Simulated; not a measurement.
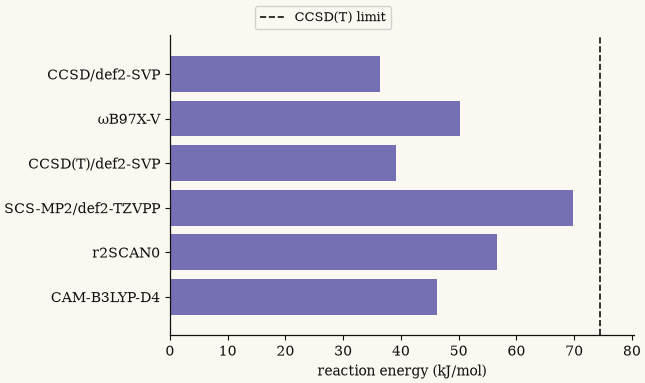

Electronic reaction energy of CH₄BIO₂ (OB(O)CI) + HF (F) → CH₄BFO₂ (OB(O)CF) + HI (I) (SMILES in brackets) at several levels (functionals in def2-TZVPP unless a basis is named), isolated molecules at PBE0-D4 triple-zeta geometries, minima by their frequencies, no zero-point or thermal terms. The line is frozen-core CCSD(T) at the basis limit (MP2 extrapolated from triple and quadruple zeta, plus CCSD(T) less MP2 in a smaller set). No dispersion term is added to r2SCAN0. The distance of CCSD/def2-SVP, CCSD(T)/def2-SVP and SCS-MP2/def2-TZVPP to the limit includes basis error. Core potentials past Kr. The limit lies 8.4 kJ/mol from CCSD(T)/def2-TZVPP, so the line itself is uncertain by a part of that.

### What do zero-point energy and temperature add?

Zero-point change −5.3 kJ/mol; at 298.15 K and 1 bar the CCSD(T) limit plus thermal terms gives an enthalpy of reaction of 68.0 and a free energy of 66.9 kJ/mol (harmonic PBE0-D4 modes, ideal gas).

### What range do the values span, the line included?

From 36.3 kJ/mol (CCSD/def2-SVP) to 74.4 kJ/mol (CCSD(T) limit).

Caveats: outer-core shells are correlated without core-valence functions, which makes the correlated values less sure; spin-orbit coupling is left out, and with I it can shift these values; one conformer of each flexible molecule.
